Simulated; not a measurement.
**Geometry relaxation of C$_{5}$H$_{8}$**

- system: C$_{5}$H$_{8}$ (methylenecyclobutane), SMILES C=C1CCC1
- method: HF/STO-3G, RHF

The geometry comes from this level: PBE0-D4/def2-TZVP. Figures and captions count atoms from 1; the log counts them from 0 in places.

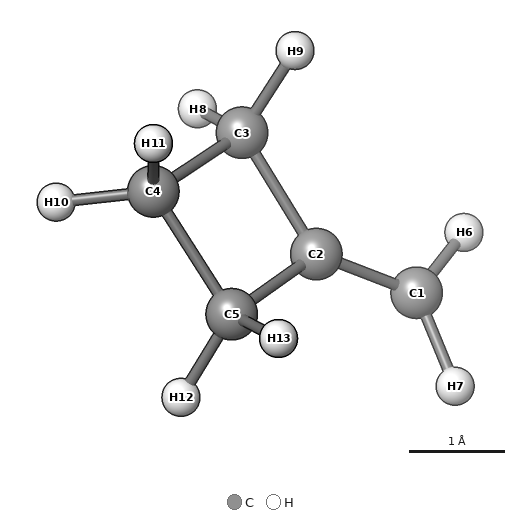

Fig. 1: The input geometry (ball-and-stick view, seen at a tilt; atoms are numbered from 1 in the order of the input). Bond lengths as drawn: C–C 1.32 to 1.55 Å and C–H 1.08 to 1.09 Å.

### Input
```yaml
basis:
  gaussian:
    orbitals: STO-3G
crystal:
  periodic: [false, false, false]
  atoms:
    - {symbol: C, position_ang: [-0.841520, 1.779020, 0.365580]}
    - {symbol: C, position_ang: [-0.285420, 0.604740, 0.124770]}
    - {symbol: C, position_ang: [-0.469540, -0.780140, 0.707000]}
    - {symbol: C, position_ang: [0.614130, -1.302160, -0.269050]}
    - {symbol: C, position_ang: [0.779370, 0.128440, -0.839680]}
    - {symbol: H, position_ang: [-1.608780, 1.896150, 1.123700]}
    - {symbol: H, position_ang: [-0.550120, 2.666280, -0.186690]}
    - {symbol: H, position_ang: [-1.466020, -1.205130, 0.563320]}
    - {symbol: H, position_ang: [-0.216650, -0.864270, 1.766830]}
    - {symbol: H, position_ang: [0.256150, -2.037260, -0.989940]}
    - {symbol: H, position_ang: [1.505020, -1.701580, 0.215680]}
    - {symbol: H, position_ang: [0.519240, 0.239150, -1.895280]}
    - {symbol: H, position_ang: [1.764130, 0.576740, -0.686220]}
hamiltonian:
  xc: hf
output: {orbitals: {seedname: orbitals}}
relax:
  f_tol: 0.002
```

Hardware: 1 thread of Arm Neoverse V2, 24 GiB of memory available, shared host.

Launched with:
```bash
dft run run.yaml --threads 1 --pin off --max-ram 3480MiB --events-out events.jsonl --progress --plain --runs-dir runs
```

### What the program printed
```
The last accepted step is kept in runs//last_step.txt (removed where the run ends without a failure and the disk answers)
Functional definition: HF
  name "HF"
  exchange = exact_x
  correlation = 0
509 factors; integrals over basis functions are off by at most 1.0e-5 eV
mean field evaluation 1: about -5213.4873 eV, gradient 1.5e1 eV
mean field evaluation 2: about -5213.6705 eV, gradient 1.5e1 eV
mean field evaluation 4: about -5214.5875 eV, gradient 1.7e0 eV
mean field evaluation 8: about -5214.5956 eV, gradient 6.4e-5 eV
mean field -5214.59557028 eV, -191.6328526279 hartree, gradient 1.1e-5 eV, S^2 0.000000; 0 other end points of the search recorded, 0 dependent functions left out
the calculation of the forces begins
reference -5214.59557028 eV, -191.6328526279 hartree; 19, 19 occupied and 14, 14 virtual orbitals, 509 factors
relax step   1: F+E_penalty+E_count = -5214.59557028 eV  Δ(F+E_penalty+E_count) = +0.000e0 eV  max|allowed force component| = 1.945e0 eV/Å  Δτ_max = 0.0000 Å  (26 SCF iters, accepted)
these checks for a lower state are left out or cut short: starts, cluster_reference, orbital_swaps, neighbouring_geometries, increment
509 factors; integrals over basis functions are off by at most 1.0e-5 eV
mean field evaluation 16: about -5214.6236 eV, gradient 1.5e-4 eV
mean field -5214.62362424 eV, -191.6338835919 hartree, gradient 7.7e-6 eV, S^2 0.000000; 0 other end points of the search recorded, 0 dependent functions left out
the calculation of the forces begins
reference -5214.62362424 eV, -191.6338835919 hartree; 19, 19 occupied and 14, 14 virtual orbitals, 509 factors
relax step   2: F+E_penalty+E_count = -5214.62362424 eV  Δ(F+E_penalty+E_count) = -2.805e-2 eV  max|allowed force component| = 1.724e-1 eV/Å  Δτ_max = 0.0142 Å  (24 SCF iters, accepted)
these checks for a lower state are left out or cut short: starts, cluster_reference, orbital_swaps, neighbouring_geometries, increment
509 factors; integrals over basis functions are off by at most 9.9e-6 eV
mean field -5214.62485158 eV, -191.6339286959 hartree, gradient 7.7e-6 eV, S^2 0.000000; 0 other end points of the search recorded, 0 dependent functions left out
the calculation of the forces begins
reference -5214.62485158 eV, -191.6339286959 hartree; 19, 19 occupied and 14, 14 virtual orbitals, 509 factors
relax step   3: F+E_penalty+E_count = -5214.62485158 eV  Δ(F+E_penalty+E_count) = -1.227e-3 eV  max|allowed force component| = 4.392e-2 eV/Å  Δτ_max = 0.0057 Å  (25 SCF iters, accepted)
these checks for a lower state are left out or cut short: starts, cluster_reference, orbital_swaps, neighbouring_geometries, increment
509 factors; integrals over basis functions are off by at most 9.9e-6 eV
mean field evaluation 32: about -5214.6249 eV, gradient 7.8e-6 eV
mean field -5214.62490930 eV, -191.6339308172 hartree, gradient 7.8e-6 eV, S^2 0.000000; 0 other end points of the search recorded, 0 dependent functions left out
the calculation of the forces begins
reference -5214.62490930 eV, -191.6339308172 hartree; 19, 19 occupied and 14, 14 virtual orbitals, 509 factors
relax step   4: F+E_penalty+E_count = -5214.62490930 eV  Δ(F+E_penalty+E_count) = -5.772e-5 eV  max|allowed force component| = 2.230e-2 eV/Å  Δτ_max = 0.0048 Å  (25 SCF iters, accepted)
these checks for a lower state are left out or cut short: starts, cluster_reference, orbital_swaps, neighbouring_geometries, increment
509 factors; integrals over basis functions are off by at most 9.9e-6 eV
mean field -5214.62494116 eV, -191.6339319879 hartree, gradient 7.7e-6 eV, S^2 0.000000; 0 other end points of the search recorded, 0 dependent functions left out
the calculation of the forces begins
reference -5214.62494116 eV, -191.6339319879 hartree; 19, 19 occupied and 14, 14 virtual orbitals, 509 factors
relax step   5: F+E_penalty+E_count = -5214.62494116 eV  Δ(F+E_penalty+E_count) = -3.186e-5 eV  max|allowed force component| = 1.006e-2 eV/Å  Δτ_max = 0.0040 Å  (25 SCF iters, accepted)
these checks for a lower state are left out or cut short: starts, cluster_reference, orbital_swaps, neighbouring_geometries, increment
509 factors; integrals over basis functions are off by at most 9.9e-6 eV
mean field -5214.62495166 eV, -191.6339323736 hartree, gradient 7.7e-6 eV, S^2 0.000000; 0 other end points of the search recorded, 0 dependent functions left out
the calculation of the forces begins
reference -5214.62495166 eV, -191.6339323736 hartree; 19, 19 occupied and 14, 14 virtual orbitals, 509 factors
relax step   6: F+E_penalty+E_count = -5214.62495166 eV  Δ(F+E_penalty+E_count) = -1.049e-5 eV  max|allowed force component| = 3.956e-3 eV/Å  Δτ_max = 0.0009 Å  (25 SCF iters, accepted)
these checks for a lower state are left out or cut short: starts, cluster_reference, orbital_swaps, neighbouring_geometries, increment
509 factors; integrals over basis functions are off by at most 9.9e-6 eV
mean field -5214.62495222 eV, -191.6339323943 hartree, gradient 7.7e-6 eV, S^2 0.000000; 0 other end points of the search recorded, 0 dependent functions left out
the calculation of the forces begins
reference -5214.62495222 eV, -191.6339323943 hartree; 19, 19 occupied and 14, 14 virtual orbitals, 509 factors
relax step   7: F+E_penalty+E_count = -5214.62495222 eV  Δ(F+E_penalty+E_count) = -5.647e-7 eV  max|allowed force component| = 1.799e-3 eV/Å  Δτ_max = 0.0002 Å  (25 SCF iters, accepted)
509 factors; integrals over basis functions are off by at most 9.9e-6 eV
mean field evaluation 64: about -5214.6180 eV, gradient 1.6e0 eV
```

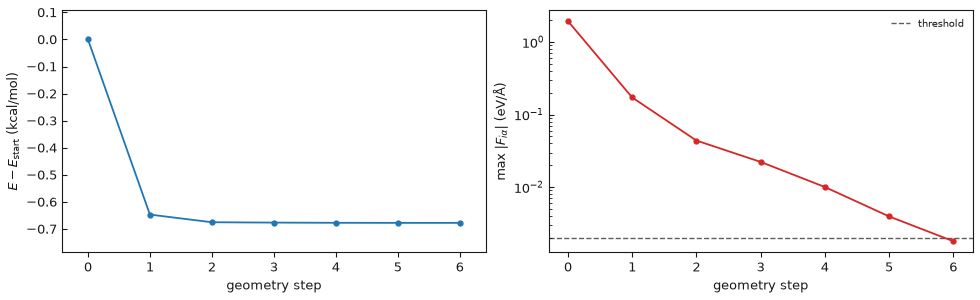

Fig. 2: Progress of the relaxation, step by step (the first geometry is step 0 here and step 1 in the log).

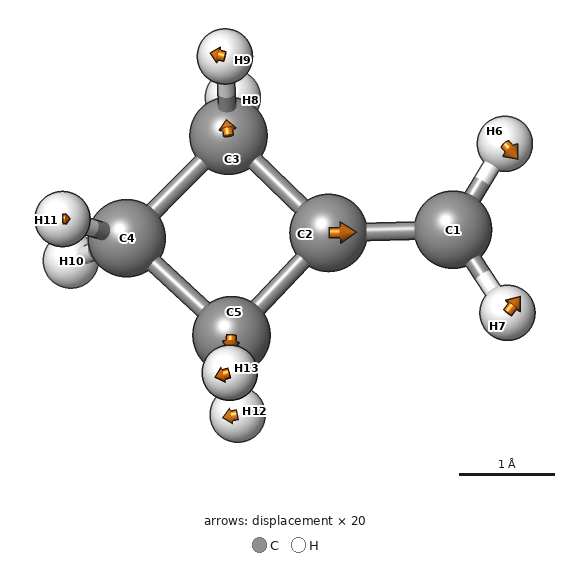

Fig. 3: The starting structure with the displacements as orange arrows, magnified 20 times (ball-and-stick view, seen at a tilt). The two geometries are laid on each other by the best rigid fit. The largest move after the best rigid fit is that of C2, 0.015 Å. Largest moves by element: C 0.015 Å, H 0.012 Å. Among the contacts that change: C2–C3 1.514 → 1.532 Å, C1–C2 1.321 → 1.306 Å, C3–C4 1.549 → 1.556 Å, C3–H8 1.093 → 1.088 Å. Over 6 geometry steps the energy falls by 0.68 kcal/mol. Largest force component: 1.9 eV/Å at the start, 0.0018 eV/Å at the end. (Atoms are counted from 1 in the order of the input.)

```
mean field -5214.62495222 eV, -191.6339323943 hartree, gradient 7.7e-6 eV, S^2 0.000000; 1 other end points of the search recorded, 0 dependent functions left out
the calculation of the forces begins
reference -5214.62495222 eV, -191.6339323943 hartree; 19, 19 occupied and 14, 14 virtual orbitals, 509 factors
Total energy: -5214.62495222 eV, -191.6339323943 hartree
Atom 0 at    -0.841254     1.778898     0.365727 Å, force     0.001099    -0.001799    -0.000033 eV/Å
Atom 1 at    -0.291836     0.618417     0.127634 Å, force    -0.000104    -0.000563    -0.000459 eV/Å
Atom 2 at    -0.474576    -0.785021     0.713251 Å, force     0.000418     0.000639    -0.000088 eV/Å
Atom 3 at     0.615051    -1.303750    -0.269247 Å, force    -0.000295     0.000304    -0.000062 eV/Å
Atom 4 at     0.785018     0.131331    -0.846589 Å, force    -0.000369     0.000140     0.000586 eV/Å
Atom 5 at    -1.606107     1.906558     1.118997 Å, force    -0.000148     0.000915    -0.000249 eV/Å
Atom 6 at    -0.558247     2.668931    -0.178754 Å, force    -0.000503     0.000570     0.000504 eV/Å
Atom 7 at    -1.463707    -1.213370     0.562333 Å, force    -0.000025     0.000037    -0.000014 eV/Å
Atom 8 at    -0.214868    -0.872784     1.766583 Å, force    -0.000306    -0.000221     0.000083 eV/Å
Atom 9 at     0.255313    -2.034002    -0.988737 Å, force     0.000225    -0.000179     0.000073 eV/Å
Atom 10 at     1.503362    -1.697538     0.216738 Å, force    -0.000002     0.000085     0.000052 eV/Å
Atom 11 at     0.523230     0.232131    -1.898228 Å, force     0.000008    -0.000028    -0.000048 eV/Å
Atom 12 at     1.768610     0.570180    -0.689690 Å, force     0.000003     0.000100    -0.000344 eV/Å
Dipole moment:     0.031817    -0.067210    -0.013794 e Å
```

### Trajectory as extended XYZ (Å, eV, eV/Å), 7 frames, from step=1 to step=7
```
13
Properties=species:S:1:pos:R:3:forces:R:3 step=1 energy=-5214.59557
C    -0.8415    1.7790    0.3656    0.5003  -1.0583  -0.2173
C    -0.2854    0.6047    0.1248   -0.9203   1.9452   0.3991
C    -0.4695   -0.7801    0.7070   -0.4725  -0.5841   0.6553
C     0.6141   -1.3022   -0.2691    0.2535  -0.5411  -0.1135
C     0.7794    0.1284   -0.8397    0.6443   0.2279  -0.7252
H    -1.6088    1.8962    1.1237    0.1321   0.0668  -0.1539
H    -0.5501    2.6663   -0.1867   -0.1111  -0.1098   0.1453
H    -1.4660   -1.2051    0.5633    0.1910   0.0389  -0.0160
H    -0.2167   -0.8643    1.7668    0.0043  -0.0120  -0.1952
H     0.2561   -2.0373   -0.9899    0.0236   0.1333   0.0974
H     1.5050   -1.7016    0.2157   -0.1292   0.0927  -0.0498
H     0.5192    0.2392   -1.8953    0.0347  -0.0746   0.1772
H     1.7641    0.5767   -0.6862   -0.1506  -0.1248  -0.0034
13
Properties=species:S:1:pos:R:3:forces:R:3 step=2 energy=-5214.62362
C    -0.8408    1.7774    0.3652    0.0067  -0.0103  -0.0004
C    -0.2914    0.6174    0.1274   -0.0752   0.1577   0.0318
C    -0.4753   -0.7817    0.7132   -0.0276  -0.1724   0.0810
C     0.6132   -1.3001   -0.2686    0.0539  -0.1158  -0.0246
C     0.7833    0.1339   -0.8452    0.1353  -0.0527  -0.1262
H    -1.6050    1.9004    1.1199   -0.0031   0.0495  -0.0142
H    -0.5549    2.6648   -0.1821   -0.0338   0.0261   0.0286
H    -1.4634   -1.2142    0.5647    0.0047   0.0358  -0.0216
H    -0.2162   -0.8739    1.7667    0.0104   0.0364  -0.0153
H     0.2544   -2.0312   -0.9879   -0.0094   0.0126  -0.0002
H     1.5015   -1.6958    0.2163   -0.0032   0.0148   0.0061
H     0.5258    0.2329   -1.8985   -0.0322   0.0082   0.0245
H     1.7689    0.5701   -0.6913   -0.0265   0.0102   0.0303
13
Properties=species:S:1:pos:R:3:forces:R:3 step=3 energy=-5214.62485
C    -0.8412    1.7792    0.3660    0.0011  -0.0150  -0.0077
C    -0.2919    0.6189    0.1279    0.0210  -0.0439  -0.0088
C    -0.4740   -0.7847    0.7130   -0.0176  -0.0060   0.0152
C     0.6154   -1.3047   -0.2695   -0.0197   0.0401   0.0077
C     0.7846    0.1310   -0.8461    0.0153   0.0151  -0.0117
H    -1.6073    1.9053    1.1179   -0.0043   0.0158   0.0098
H    -0.5571    2.6685   -0.1787   -0.0065   0.0167   0.0004
H    -1.4635   -1.2121    0.5630   -0.0043  -0.0089  -0.0053
H    -0.2148   -0.8718    1.7663    0.0072  -0.0043   0.0059
H     0.2554   -2.0347   -0.9889   -0.0046  -0.0015  -0.0045
H     1.5036   -1.6988    0.2161    0.0048   0.0017   0.0048
H     0.5229    0.2330   -1.8975   -0.0030  -0.0060  -0.0078
H     1.7677    0.5707   -0.6894    0.0105  -0.0038   0.0021
13
Properties=species:S:1:pos:R:3:forces:R:3 step=4 energy=-5214.62491
C    -0.8420    1.7787    0.3650    0.0203  -0.0098   0.0117
C    -0.2922    0.6182    0.1273   -0.0015  -0.0011  -0.0019
C    -0.4749   -0.7853    0.7132    0.0107   0.0182  -0.0077
C     0.6150   -1.3036   -0.2692    0.0020  -0.0020   0.0004
C     0.7854    0.1314   -0.8467   -0.0223  -0.0007   0.0085
H    -1.6040    1.9068    1.1210   -0.0123   0.0011  -0.0086
H    -0.5591    2.6684   -0.1799   -0.0016   0.0048  -0.0002
H    -1.4640   -1.2137    0.5622   -0.0002  -0.0004  -0.0006
H    -0.2153   -0.8726    1.7666    0.0004  -0.0030   0.0007
H     0.2554   -2.0338   -0.9888    0.0009  -0.0025  -0.0008
H     1.5032   -1.6973    0.2170    0.0014  -0.0025  -0.0002
H     0.5238    0.2324   -1.8983    0.0021  -0.0022  -0.0020
H     1.7688    0.5704   -0.6893    0.0002   0.0001   0.0007
13
Properties=species:S:1:pos:R:3:forces:R:3 step=5 energy=-5214.62494
C    -0.8408    1.7790    0.3661   -0.0051  -0.0101  -0.0086
C    -0.2916    0.6184    0.1278   -0.0029   0.0069   0.0016
C    -0.4746   -0.7851    0.7135    0.0049   0.0057  -0.0059
C     0.6149   -1.3035   -0.2692    0.0023  -0.0079  -0.0027
C     0.7852    0.1314   -0.8467   -0.0034  -0.0014   0.0096
H    -1.6068    1.9062    1.1183    0.0045   0.0035   0.0029
H    -0.5582    2.6688   -0.1789    0.0005   0.0021   0.0031
H    -1.4638   -1.2134    0.5626    0.0006   0.0010   0.0002
H    -0.2146   -0.8731    1.7668   -0.0011   0.0009  -0.0008
H     0.2549   -2.0336   -0.9888    0.0014  -0.0011   0.0005
H     1.5032   -1.6974    0.2166   -0.0001  -0.0007  -0.0006
H     0.5233    0.2322   -1.8984   -0.0007   0.0010   0.0015
H     1.7689    0.5701   -0.6898   -0.0008   0.0002  -0.0009
13
Properties=species:S:1:pos:R:3:forces:R:3 step=6 energy=-5214.62495
C    -0.8413    1.7789    0.3657    0.0026  -0.0040   0.0002
C    -0.2919    0.6184    0.1276    0.0002  -0.0009  -0.0004
C    -0.4745   -0.7850    0.7133   -0.0007  -0.0001  -0.0002
C     0.6150   -1.3038   -0.2693   -0.0003   0.0010   0.0003
C     0.7850    0.1313   -0.8466    0.0004   0.0004   0.0001
H    -1.6063    1.9065    1.1189    0.0000   0.0020  -0.0003
H    -0.5581    2.6689   -0.1787   -0.0018   0.0012   0.0003
H    -1.4637   -1.2134    0.5624   -0.0001   0.0000   0.0001
H    -0.2148   -0.8728    1.7666   -0.0004   0.0001   0.0001
H     0.2552   -2.0340   -0.9888    0.0002  -0.0001   0.0001
H     1.5034   -1.6976    0.2167    0.0000   0.0001   0.0000
H     0.5233    0.2321   -1.8982   -0.0001   0.0002   0.0000
H     1.7686    0.5702   -0.6896    0.0000   0.0001  -0.0004
13
Properties=species:S:1:pos:R:3:forces:R:3 step=7 energy=-5214.62495
C    -0.8413    1.7789    0.3657    0.0011  -0.0018   0.0000
C    -0.2918    0.6184    0.1276   -0.0001  -0.0006  -0.0005
C    -0.4746   -0.7850    0.7133    0.0004   0.0006  -0.0001
C     0.6151   -1.3037   -0.2692   -0.0003   0.0003  -0.0001
C     0.7850    0.1313   -0.8466   -0.0004   0.0001   0.0006
H    -1.6061    1.9066    1.1190   -0.0001   0.0009  -0.0002
H    -0.5582    2.6689   -0.1788   -0.0005   0.0006   0.0005
H    -1.4637   -1.2134    0.5623    0.0000   0.0000   0.0000
H    -0.2149   -0.8728    1.7666   -0.0003  -0.0002   0.0001
H     0.2553   -2.0340   -0.9887    0.0002  -0.0002   0.0001
H     1.5034   -1.6975    0.2167    0.0000   0.0001   0.0001
H     0.5232    0.2321   -1.8982    0.0000   0.0000   0.0000
H     1.7686    0.5702   -0.6897    0.0000   0.0001  -0.0003
```

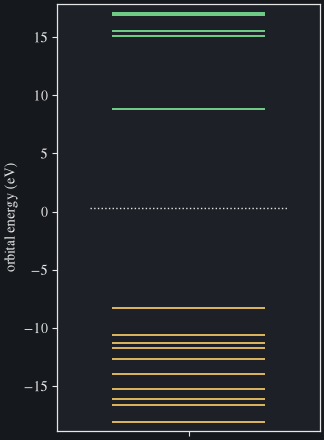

Fig. 4: Orbital energies near the frontier; the dotted line parts filled from empty levels, and levels within 0.02 eV of each other stand side by side. Highest filled −8.26 eV, lowest empty 8.83 eV, 17.09 eV apart.

### Summary

```json
{"quantity": "outcome", "value": "converged"}
{"quantity": "total energy", "value": "−191.633932 hartree"}
{"quantity": "basis functions", "value": "33"}
{"quantity": "largest force", "value": "0.002 eV/Å"}
{"quantity": "SCF solution under orbital rotations", "value": "stable"}
{"quantity": "HOMO", "value": "−8.26 eV"}
{"quantity": "LUMO", "value": "8.83 eV"}
{"quantity": "dipole moment", "value": "0.36 D"}
{"quantity": "wall time", "value": "5.1 s"}
{"quantity": "peak memory", "value": "0.081 GiB"}
```
